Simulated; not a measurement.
# NaI (model cell, started as CsCl type): following an unstable mode

Wanted: the energy along a soft mode of NaI (model cell, started as CsCl type) and the structure at the end.

Method: DFT PBEsol, scalar-relativistic, plane waves, PAW.

The structure was built from a prototype and need not be the compound's stable phase.

## (1) Starting point

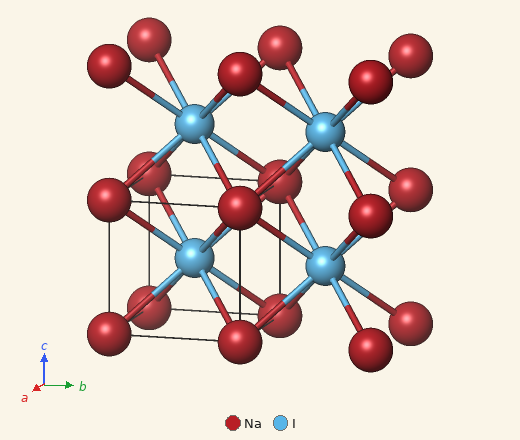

The starting structure, seen slightly off an axis (sodium red, iodine blue). 1×2×2 cells are drawn. Some periodic images of atoms are drawn too.

## (2) Phonons on a q mesh

The cell comes from relaxations at this level that are not shown. Stability and thermal properties need the whole zone. Linear response on a 4×4×4 q mesh gives force constants as far as a supercell of that size would, and the tensors from the zone-centre run are typed in so that the long-range dipole term is interpolated apart.

input.yaml

```yaml
crystal:
  lattice:
    - [3.987300671, 0.0, 0.0]
    - [0.0, 3.987300671, 0.0]
    - [0.0, 0.0, 3.987300671]
  atoms:
    - { symbol: Na, position: [0.0, 0.0, 0.0] }
    - { symbol: I, position: [0.5, 0.5, 0.5] }
kpoints:
  mp_grid: { grid: [8, 8, 8] }
hamiltonian:
  xc: pbesol
scf:
  occupations: { method: fixed }
output:
  eigenvalues: true
phonons:
  method: dfpt
  qmesh: [4, 4, 4]
  temperatures: { t_max: 1000, t_step: 50 }
  qpath:
    path:
      - [[0.0, 0.0, 0.0], [0.0, 0.5, 0.0], [0.5, 0.5, 0.0], [0.0, 0.0, 0.0], [0.5, 0.5, 0.5], [0.0, 0.5, 0.0]]
      - [[0.5, 0.5, 0.5], [0.5, 0.5, 0.0]]
    npoints: 10
  non_analytic_term:
    high_frequency_dielectric_tensor: [[3.8445, 0.0, 0.0], [0.0, 3.8445, 0.0], [0.0, 0.0, 3.8445]]
    born_effective_charges:
      - { species: Na, tensor: [[1.3253, 0.0, 0.0], [0.0, 1.3253, 0.0], [0.0, 0.0, 1.3253]] }
      - { species: I, tensor: [[-1.3253, 0.0, 0.0], [0.0, -1.3253, 0.0], [0.0, 0.0, -1.3253]] }
    source: "zone-centre run at this cell"
```

Started as:

```
dft run input.yaml --threads 4 --pin off --max-ram 7168MiB --backend cpu --events-out ev --progress --plain --runs-dir out
```

Numbers of over 12 decimals in the logs are rounded to 6 here.

Output:

```text
Engine: dft, x86_64-unknown-linux-gnu
Pseudopotentials: kind: paw
Pseudopotential: Na, paw, valence charge 9, recommended cutoff 420 eV (normal), Na.paw
Pseudopotential: I, paw, valence charge 17, recommended cutoff 420 eV (normal), I.paw
Functional definition: PBEsol
  exchange = pbesol_x
  correlation = pbesol_c
Crystal: 2 atoms, lattice volume = 63.392 Å³
Basis set: ecut = 420 eV, 1237 PW (Γ), exchange–correlation on 54×54×54 points (8 copies of the dense FFT grid, shifted against one another)
Bands: 17, of which v1, the nominal top of the filled ones, is band 13 counted from 1 (12 counted from 0)
Symmetry: 48 space group operations
k-points: 35 of 512
Non-local potential: Na, projectors of the file, l = 0: 3, l = 1: 2, l = 2: 1
Non-local potential: I, projectors of the file, l = 0: 2, l = 1: 2, l = 2: 2, l = 3: 2
PAW form: soft (Blöchl's): semilocal exchange-correlation on the pseudo side does not see the compensation charge
PAW frozen core: Na, regenerated for the run's functional, and the local potential with it (the file was generated under x = pbe(κ = 0.804, μ = 0.219515), c = pbe(β = 0.066725))
PAW frozen core: I, regenerated for the run's functional, and the local potential with it (the file was generated under x = pbe(κ = 0.804, μ = 0.219515), c = pbe(β = 0.066725))
PAW one-centre angular grid: Na, 110 points (default); XC on 64 Gauss nodes
PAW one-centre angular grid: I, 590 points (default); XC on 64 Gauss nodes
Initial density: superposition of atomic densities (neutral atoms: chi_scale 0, normalization atom), corrected by the library's trained network
Initial wavefunctions: pseudopotential atomic-orbital guess
Functional: x = pbesol(κ = 0.804, μ = 0.123457), c = pbesol(β = 0.046)
SCF iter   1: F=—  HF=-8910.410302 eV  |F-HF|=—  |Δ(HF+E_count)|=         —  Δρ=1.92e-3  dr2=1.27e-3  ethr=1.77e-3  ⟨swp⟩=5.0  Hψ=2629  notcnv=0  defer=61
preconditioner: auto → Resta (q_TF=auto, 2.352 Å⁻¹)  ε∞=2.6  [insulator: Δε(μ)=2.245 eV  Ē_g=10.408 eV  n_scr=18 (ndim 8)  ℏωp=13.2 eV  f_vac=0.040  ε∞_Penn≈2.6]
SCF iter   2: F=—  HF=-8910.408757 eV  |F-HF|=—  |Δ(HF+E_count)|=   1.54e-3  Δρ=1.19e-3  dr2=1.11e-3  ethr=4.88e-6  ⟨swp⟩=2.2  Hψ=1415  notcnv=0  defer=62
SCF iter   3: F=—  HF=-8910.408537 eV  |F-HF|=—  |Δ(HF+E_count)|=   2.20e-4  Δρ=3.13e-4  dr2=4.80e-5  ethr=4.25e-6  ⟨swp⟩=2.0  Hψ=1093  notcnv=0  defer=62
SCF iter   4: F=—  HF=-8910.408543 eV  |F-HF|=—  |Δ(HF+E_count)|=   6.02e-6  Δρ=1.32e-4  dr2=1.54e-5  ethr=1.85e-7  ⟨swp⟩=2.0  Hψ=1015  notcnv=0  defer=61
SCF iter   5: F=—  HF=-8910.408546 eV  |F-HF|=—  |Δ(HF+E_count)|=   2.82e-6  Δρ=3.70e-5  dr2=1.89e-6  ethr=5.93e-8  ⟨swp⟩=2.0  Hψ=700  notcnv=0  defer=54
SCF iter   6: F=—  HF=-8910.408548 eV  |F-HF|=—  |Δ(HF+E_count)|=   1.74e-6  Δρ=6.29e-6  dr2=4.66e-8  ethr=7.26e-9  ⟨swp⟩=2.0  Hψ=735  notcnv=0  defer=47
SCF iter   7: F=—  HF=-8910.408548 eV  |F-HF|=—  |Δ(HF+E_count)|=   3.98e-9  Δρ=1.02e-6  dr2=1.16e-9  ethr=1.79e-10  ⟨swp⟩=3.0  Hψ=1036  notcnv=0  defer=47
SCF iter   8: F=—  HF=-8910.408548 eV  |F-HF|=—  |Δ(HF+E_count)|=  9.82e-11  Δρ=3.62e-7  dr2=1.28e-10  ethr=4.48e-12  ⟨swp⟩=2.6  Hψ=1138  notcnv=0  defer=47
SCF iter   9: F=-8910.408548 eV  HF=-8910.408548 eV  |F-HF|=1.82e-12  |Δ(HF+E_count)|=  2.36e-11  Δρ=3.26e-8  dr2=1.20e-12  ethr=1.00e-12  ⟨swp⟩=7.3  Hψ=3600  notcnv=0
SCF 1 converged in 9 iterations: F = -8910.408548 eV  dr2 = 1.20e-12
  greatest PAW one-centre occupation: 0.999 electrons in one spin orbital (limit 2), on the Na atom at site 0 (counted from 0), in its partial waves of l = 0
NSCF: frozen V_eff on 35 k-points
NSCF: frozen V_eff on 75 k-points
DFPT response loops at q = (0, 0, 0) (fractional): preconditioner auto → none (the input reference at scf.mixing.eps_inf says where Resta's filter doesn't serve); β = 0.50; Broyden in place of MSR1
NSCF: frozen V_eff on 400 k-points
DFPT response loops at q = (0, 0, 0.25) (fractional): preconditioner auto → Resta (q_TF=auto, 2.352 Å⁻¹)  ε∞=5.1 (no band partly filled); β = 1.00, the filter's whole step (`scf.mixing.beta` (0.50) is not read by the response loops at its default; to damp them type it under 1.00, their step now; it binds the ground state too); Broyden in place of MSR1
NSCF: frozen V_eff on 250 k-points
DFPT response loops at q = (0, 0, -0.5) (fractional): mixed as the last ones told, above
NSCF: frozen V_eff on 640 k-points
DFPT response loops at q = (0, 0.25, 0.25) (fractional): mixed as the last ones told, above
NSCF: frozen V_eff on 400 k-points
DFPT response loops at q = (0, 0.25, -0.5) (fractional): mixed as the last ones told, above
NSCF: frozen V_eff on 250 k-points
DFPT response loops at q = (0, -0.5, -0.5) (fractional): mixed as the last ones told, above
NSCF: frozen V_eff on 576 k-points
DFPT response loops at q = (0.25, 0.25, 0.25) (fractional): mixed as the last ones told, above
NSCF: frozen V_eff on 640 k-points
DFPT response loops at q = (0.25, 0.25, -0.5) (fractional): mixed as the last ones told, above
NSCF: frozen V_eff on 400 k-points
DFPT response loops at q = (0.25, -0.5, -0.5) (fractional): mixed as the last ones told, above
NSCF: frozen V_eff on 150 k-points
DFPT response loops at q = (-0.5, -0.5, -0.5) (fractional): preconditioner auto → none (the input reference at scf.mixing.eps_inf says where Resta's filter doesn't serve); β = 0.50; Broyden in place of MSR1
SCF converged after 9 iterations
Free energy (F): -8910.408548 eV
Harris-Foulkes:  -8910.408548 eV  (|F-HF|=1.82e-12)
Internal energy: -8910.408548 eV  (E = F + TS)
E sigma→0 (E₀):  -8910.408548 eV
Fermi energy:    4.568360 eV
--- Per-component energies (eV) ---
  E_band       = -595.981567
  E_kinetic    = 310.498272
  E_local      = -3208.821233  (includes V_loc(G=0)·N_el)
  E_nonlocal   = 27.247007
  E_hartree    = 1455.241429
  E_xc         = -165.809028
  E_vxc        = -178.418109  (∫ρ·V_xc dr)
  E_paw        = -4990.517741  (= ΣΔE_a)
  E_vpaw       = -456.970304  (= ΣTr[D̂ρ^β])
  E_aug_tail   = -0.000008  (compensation charges beyond the density's cutoff)
  E_ewald      = -2338.714082
  E_core_change = 0.466836  (= ΣΔE_core)
  E_smearing   = -0.000000  (= −TS)
  E_closure    = -0.000000  (closes the sum)
  Σ components = -8910.408548   (vs F -8910.408548, Δ=0.00e0)
--- Band table (eV; the first three rows and the last of 35) ---
  k-point 0: bands = [... 9 lower, -7.4583, 3.8615, 3.8615, 3.8615, 6.8357, 9.9818, 9.9818, 15.9362]
  k-point 1: bands = [... 9 lower, -7.4091, 3.2236, 3.9090, 3.9090, 7.3046, 10.1137, 10.5110, 14.9016]
  k-point 2: bands = [... 9 lower, -7.2844, 2.1575, 4.0292, 4.0292, 8.0361, 10.5010, 11.5186, 13.6604]
  k-point 34: bands = [... 9 lower, -6.4716, 2.3017, 2.3017, 2.3017, 8.5848, 8.5848, 8.5848, 11.2703]
--- Phonons (Γ-DFPT): 2 representative perturbations + reference (Σ response iterations 6) ---
  ASR residual: 5.036e-6 → 0.000e0 eV/Å²; symmetrization residual: 4.514e-6 eV/Å²
  ASR residual per site (eV/Å²): 4.77e-6 5.04e-6
  Γ frequencies (cm⁻¹): 0.00 0.00 0.00 53.25 53.25 53.25
--- Phonons (arbitrary-q DFPT): 10 irreducible q on the 4×4×4 mesh ---
  q = [0.0000, 0.0000, 0.0000] (star 1, of the zone-centre solve; hermiticity 4.45e-5, symmetrization 3.70e-10): -0.00 -0.00 0.00 53.25 53.25 53.25
  q = [0.0000, 0.0000, 0.2500] (star 6, 4 solved perturbations in 640 linear systems a pass and spin channel, the states on 200 of 512 k-point pairs; hermiticity 2.16e-6, symmetrization 6.88e-12): -18.69 -18.69 51.85 51.85 64.97 155.79
  q = [0.0000, 0.0000, -0.5000] (star 3, 4 solved perturbations in 400 linear systems a pass and spin channel, the states on 125 of 512 k-point pairs; hermiticity 4.22e-13, symmetrization 1.58e-11): -31.82 -31.82 52.62 52.62 87.45 165.81
  q = [0.0000, 0.2500, 0.2500] (star 12, 4 solved perturbations in 1000 linear systems a pass and spin channel, the states on 320 of 512 k-point pairs; hermiticity 1.25e-6, symmetrization 1.31e-12): -30.62 49.31 60.09 61.89 72.66 123.48
  q = [0.0000, 0.2500, -0.5000] (star 12, 6 solved perturbations on 200 of 512 k-point pairs; hermiticity 1.59e-6, symmetrization 1.55e-13): -41.40 47.54 55.65 71.44 84.06 120.82
  q = [0.0000, -0.5000, -0.5000] (star 3, 4 solved perturbations in 400 linear systems a pass and spin channel, the states on 125 of 512 k-point pairs; hermiticity 1.17e-6, symmetrization 7.79e-13): -50.51 42.05 77.39 77.39 87.67 87.67
  q = [0.2500, 0.2500, 0.2500] (star 8, 2 solved perturbations on 288 of 512 k-point pairs; hermiticity 4.53e-6, symmetrization 2.78e-11): 55.77 55.77 56.31 74.32 74.32 101.54
  q = [0.2500, 0.2500, -0.5000] (star 12, 4 solved perturbations in 1000 linear systems a pass and spin channel, the states on 320 of 512 k-point pairs; hermiticity 3.24e-6, symmetrization 1.52e-12): 48.25 50.16 69.45 77.67 79.47 104.06
  q = [0.2500, -0.5000, -0.5000] (star 6, 4 solved perturbations in 640 linear systems a pass and spin channel, the states on 200 of 512 k-point pairs; hermiticity 3.42e-6, symmetrization 6.91e-13): 40.77 73.93 73.93 76.35 92.43 92.43
  q = [-0.5000, -0.5000, -0.5000] (star 1, 2 solved perturbations on 75 of 512 k-point pairs; hermiticity 2.19e-12, symmetrization 6.70e-11): 68.40 68.40 68.40 98.84 98.84 98.84
  sum rule: each row above includes the acoustic sum rule's correction from the zone centre's row sums; it moved no ω² by more than (0.24 cm⁻¹)²
  mesh force constants: q→R imaginary residual 2.23e-19; ASR residual 5.036e-6 → 0.000e0 eV/Å²; symmetrization residual 6.661e-16 eV/Å²
  interpolated dispersion: 63 rows × 6 modes
  density of states and harmonic sums: on the 16×16×16 q-mesh, interpolated from the force constants of a 4×4×4 supercell (with the dipole–dipole term of supplied tensors)
  largest difference from the sums on the solved wave vectors: F 5.80e-2 eV, S 6.97e-5 and C_V 1.22e-5 eV/K
  zero-point energy: 0.024086 eV/cell   skipped modes (ω ≤ 0): 111, of them read as no rigid motion or as one in doubt: 108 (6.145e-1 modes/cell left out, lowest -50.51 cm⁻¹)   left out of the sums: 1.03e-1 of the cell's modes: C_V's classical limit lies that fraction below 3 k_B per atom; for a crystal, a wire or a layer, F and S can be off by more, and a phonons.interpolated_qmesh denser along its periods is the remedy for the sampling
```

The job ended after 93 s (4 threads of Intel Xeon Platinum 8375C at 2.90GHz (Ice Lake), shared host; peak memory 1.1 GiB; 5.9 min of CPU time).

Numbers from this step:

* gap on the k-mesh: 2.267 eV
* volume per atom: 31.70 Å³
* sum-rule residual before enforcement: 5.04e-6 eV/Å²
* lowest frequency on the path: -50.51 cm⁻¹
* point group: m-3m
* highest frequency on the path or at a solved wavevector: 165.8 cm⁻¹
* highest optical mode at the zone centre (no LO-TO term): 53.25 cm⁻¹
* lowest optical zone-centre mode: 53.25 cm⁻¹
* lowest mode on the q mesh (acoustic modes at Γ apart): -50.51 cm⁻¹

Frequencies (cm⁻¹) solved at each irreducible wavevector; negative means imaginary. Frequencies by wavevector, by row:

```csv
q in reciprocal lattice units,star,mode 1,mode 2,mode 3,mode 4,mode 5,mode 6
0 0 0,1,0,0,0,53.2,53.2,53.2
0 0 0.25,6,-18.7,-18.7,51.9,51.9,65,155.8
0 0 -0.5,3,-31.8,-31.8,52.6,52.6,87.5,165.8
0 0.25 0.25,12,-30.6,49.3,60.1,61.9,72.7,123.5
0 0.25 -0.5,12,-41.4,47.5,55.6,71.4,84.1,120.8
0 -0.5 -0.5,3,-50.5,42,77.4,77.4,87.7,87.7
0.25 0.25 0.25,8,55.8,55.8,56.3,74.3,74.3,101.5
0.25 0.25 -0.5,12,48.2,50.2,69.5,77.7,79.5,104.1
0.25 -0.5 -0.5,6,40.8,73.9,73.9,76.3,92.4,92.4
-0.5 -0.5 -0.5,1,68.4,68.4,68.4,98.8,98.8,98.8
```

Interpolated from a 4×4×4 q mesh, with the LO-TO term (at Γ the limit along the path; where Γ stands inside the path, tables give the limit on arrival). The phonon branches at the labelled points (cm⁻¹):

```csv
point,branch 1,branch 2,branch 3,branch 4,branch 5,branch 6
Γ,0,0,0,53,53,145
X,-32,-32,53,53,87,166
M,-50,42,77,77,88,88
Γ,0,0,0,53,53,145
R,68,68,68,99,99,99
X,-32,-32,53,53,87,166
jump to R,68,68,68,99,99,99
M,-50,42,77,77,88,88
```

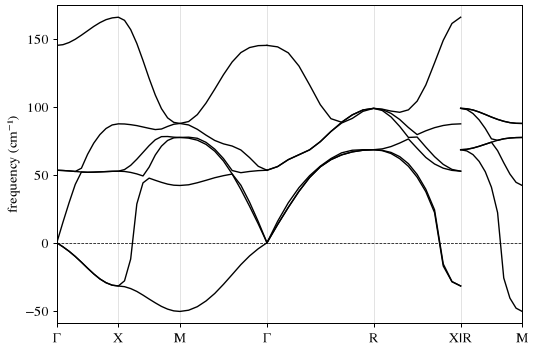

Phonon branches along the path.

Symmetry leaves 10 wavevectors to solve. The lowest mode among them, the acoustic zeros apart, lies at q = (0, -0.5, -0.5) and is imaginary, 50.5i cm⁻¹, so the energy falls along it.

## (3) The mode frozen in, largest atomic shift 0 Å

The mode followed lies at q = (0, -0.5, -0.5) with frequency 50.5i cm⁻¹, the softest among the wavevectors solved. At small amplitude the distorted cell has space group no. 129 by a symmetry search on the positions. The undistorted cell that holds it gives the zero of energy on the same k mesh.

System of this step: NaI (model cell, started as CsCl type). It takes space group Pm-3m (No. 221, cubic). The conventional cell has a = 3.987 Å, b = 3.987 Å, c = 3.987 Å, α = 90.00°, β = 90.00°, γ = 90.00°. Nearest to Na lie 8 I at 3.45 Å. Nearest to I lie 8 Na at 3.45 Å. Farther neighbours and most contacts between anions are not listed.

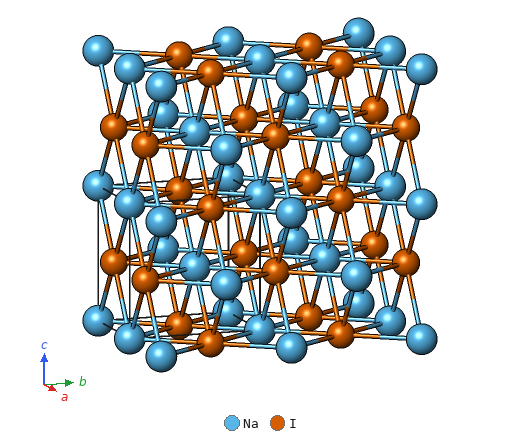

The cell of this step (sodium blue, iodine orange). 2×2×2 cells are drawn. Some periodic images of atoms are drawn too.

input.yaml

```yaml
crystal:
  lattice:
    - [-3.987300671, 0.0, 0.0]
    - [0.0, -3.987300671, -3.987300671]
    - [0.0, -3.987300671, 3.987300671]
  atoms:
    - { symbol: Na, position: [0.0, 0.5, 0.5] }
    - { symbol: Na, position: [0.0, 1.0, 1.0] }
    - { symbol: I, position: [0.5, 0.0, 0.5] }
    - { symbol: I, position: [0.5, 0.5, 0.0] }
kpoints:
  mp_grid: { grid: [6, 4, 4] }
hamiltonian:
  xc: pbesol
scf:
  occupations: { method: gaussian, width: 0.02 }
output:
  forces: true
  stress: true
  eigenvalues: true
```

Output:

```text
[...]
Crystal: 4 atoms, lattice volume = 126.785 Å³
Basis set: ecut = 420 eV, 2465 PW (Γ), exchange–correlation on 54×80×80 points (8 copies of the dense FFT grid, shifted against one another)
Bands: 32, of which v1, the nominal top of the filled ones, is band 26 counted from 1 (25 counted from 0)
Symmetry: 32 space group operations
[...]
k-points: 24 of 96
[...]
k-point 0: bands = [... 22 lower, 3.8622, 3.8622, 3.8622, 4.5692, 6.8359, 7.2281, 9.9821, 9.9822, ... 1 higher]
  k-point 1: bands = [... 22 lower, 3.1689, 3.4191, 3.9574, 4.4567, 7.7603, 7.9841, 10.4324, 10.7017, ... 1 higher]
  k-point 2: bands = [... 22 lower, 2.6106, 2.6106, 4.1984, 4.1984, 9.0277, 9.0277, 10.2150, 10.2150, ... 1 higher]
  k-point 23: bands = [... 22 lower, 1.7766, 1.7766, 4.5691, 4.5691, 7.2281, 7.2281, 11.5285, 11.5285, ... 1 higher]
[key lines of the parts left out:]
SCF converged after 7 iterations
Free energy (F): -17820.815679 eV
Fermi energy:    5.702634 eV
P = ⅓ Tr σ = 0.0074 GPa (0.074 kbar)
```

It took 1.1 s on 4 threads; peak memory 0.51 GiB; 3.6 s of CPU time.

This step gave:

```
pressure                         : 0.007386 GPa
energy from the undistorted cell : 0 meV/atom
```

At this level the gap is 2.27 eV on the k-mesh of the self-consistent run, which can miss the band edges.

## (4) The mode frozen in, largest atomic shift 0.6 Å

The atoms are moved along the unstable eigenvector, the largest shift by 0.6 Å, with the cell fixed.

input.yaml, the sections that differ from step 3:

```yaml
crystal:
  lattice:
    - [-3.987300671, 0.0, 0.0]
    - [0.0, -3.987300671, -3.987300671]
    - [0.0, -3.987300671, 3.987300671]
  atoms:
    - { symbol: Na, position: [0.0, 0.5, 0.5] }
    - { symbol: Na, position: [0.0, 1.0, 1.0] }
    - { symbol: I, position: [0.3495222584, 0.0, 0.5] }
    - { symbol: I, position: [0.6504777416, 0.5, 0.0] }
# kpoints, hamiltonian, scf, output: as in step 3
```

Output:

```text
[...]
Crystal: 4 atoms, lattice volume = 126.785 Å³
Basis set: ecut = 420 eV, 2465 PW (Γ), exchange–correlation on 54×80×80 points (8 copies of the dense FFT grid, shifted against one another)
Bands: 32, of which v1, the nominal top of the filled ones, is band 26 counted from 1 (25 counted from 0)
Symmetry: 16 space group operations
[...]
k-points: 24 of 96
[...]
k-point 0: bands = [... 22 lower, 3.4991, 3.4991, 4.0028, 4.2432, 6.9696, 7.3070, 9.9639, 10.2391, ... 1 higher]
  k-point 1: bands = [... 22 lower, 2.8872, 3.1493, 4.0608, 4.2299, 7.9739, 8.0322, 10.2069, 10.5583, ... 1 higher]
  k-point 2: bands = [... 22 lower, 2.4733, 2.4733, 4.1646, 4.1646, 9.2856, 9.2856, 10.1119, 10.1119, ... 1 higher]
  k-point 23: bands = [... 22 lower, 2.0260, 2.0260, 3.3215, 3.3215, 8.7755, 8.7755, 11.1232, 11.1232, ... 1 higher]
[key lines of the parts left out:]
SCF converged after 6 iterations
Free energy (F): -17820.981571 eV
Fermi energy:    5.606433 eV
P = ⅓ Tr σ = 0.5210 GPa (5.210 kbar)
```

Wall time 1.1 s (4 threads); peak memory 0.5 GiB; 3.7 s of CPU time.

Numbers from this step:

| Item | Value |
| --- | --- |
| pressure | 0.5210 GPa |
| gap on the k-mesh | 2.726 eV |
| energy from the undistorted cell | -41.47 meV/atom |

The energy, extrapolated to zero smearing, is -41.47 meV/atom against the undistorted cell.

The run ends at a pressure of 0.52 GPa, with forces up to 0.018 eV/Å.

## (5) Energy along the mode, all amplitudes (two of the runs are shown above)

An imaginary frequency means negative curvature, so the energy should fall and then rise again as anharmonic terms take over.

This step gave:

| Quantity | Value |
| --- | --- |
| depth at the lowest point sampled | 41.47 meV/atom |
| largest atomic shift at that point | 0.6 Å |

Table of energy from the parent by largest atomic shift:

```csv
largest atomic shift (Å),energy from the parent (meV/atom)
0.000,0
0.040,-0.476
0.080,-1.88
0.140,-5.52
0.220,-12.5
0.320,-22.9
0.450,-34.9
0.600,-41.5
```

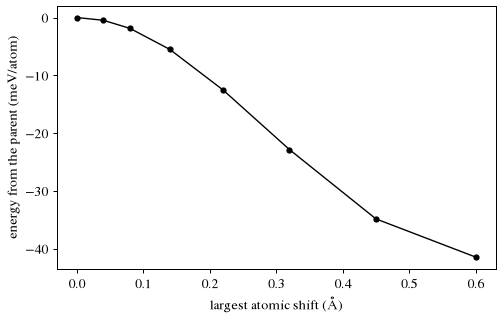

Energy from the parent against largest atomic shift.

Displacement at unit largest shift by atom:

```csv
atom,x (Å),y (Å),z (Å),size
Na1,0.00,0.00,0.00,0.00
Na2,0.00,0.00,0.00,0.00
I3,1.00,0.00,0.00,1.00
I4,-1.00,0.00,0.00,1.00
```

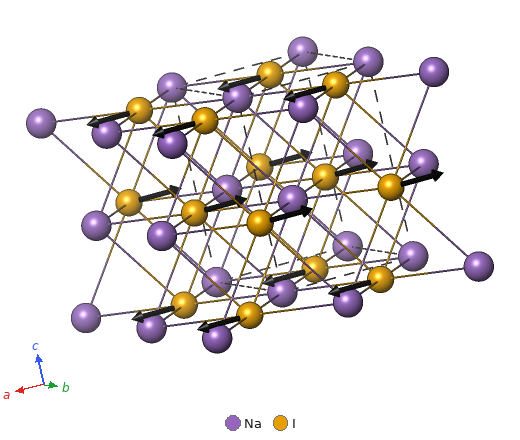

Displacement at unit largest shift as arrows, the longest 1 Å. 2×2×1 cells are drawn. Some periodic images of atoms are drawn too.

The lowest of the steps tried is the last one, at 0.6 Å, 41.5 meV/atom below the parent; the bottom of the well need not coincide with a step.

(Part 1 of 3 ends here.)

[Logs are printed without paths, hosts, clocks, repeated set-up lines and the standing remarks that a program may print on its own settings, such as how far it seeks lower states.]

[Hosts, paths, dates, database ids (printed as entryN), source tags and the programs' standing remarks are cut or masked in the printed files.]
